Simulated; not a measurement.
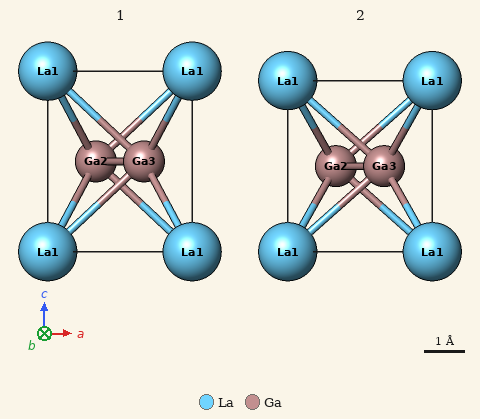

Two geometries of crystalline LaGa₂ (built on the AlB2 type), drawn at one scale. One is the start of a relaxation, the other its converged end. A ball-and-stick model of the cell of the calculation, seen along the b axis.

All numbers below come from an electronic-structure code, DFT PBEsol, scalar-relativistic, plane waves, PAW. Settings: plane-wave cutoff 420 eV; k-point mesh 10 × 10 × 8; occupations gaussian; smearing width 0.05 eV; no spin polarisation; cell and atoms relaxed; force threshold 0.01 eV/Å; at most 60 steps.

Q: Which geometry has the lower energy?

A: Structure 2 is the relaxed one. The atoms keep their places relative to the cell (all moves are under 0.005 Å). The volume changes by −5.1 %, with a = b 4.269 → 4.273 Å (+0.1 %), c 4.623 → 4.381 Å (−5.2 %). Among the contacts that change: La1–Ga2 3.379 → 3.299 Å. The space group stays P6/mmm (No. 191). Over 3 accepted moves (4 points after the start) the energy falls by 22.3 meV per atom. All forces vanish by symmetry, so only the cell relaxes. Pressure: −2.85 GPa at the start and 0.00 GPa at the end. At 1 point the geometry stayed and the basis and grid were re-selected for the new cell (energy shift of 0.2 meV per atom at most each time). Cost: 9.6 s on 4 threads of Arm Neoverse V2 (shared host), peak memory 0.47 GiB.
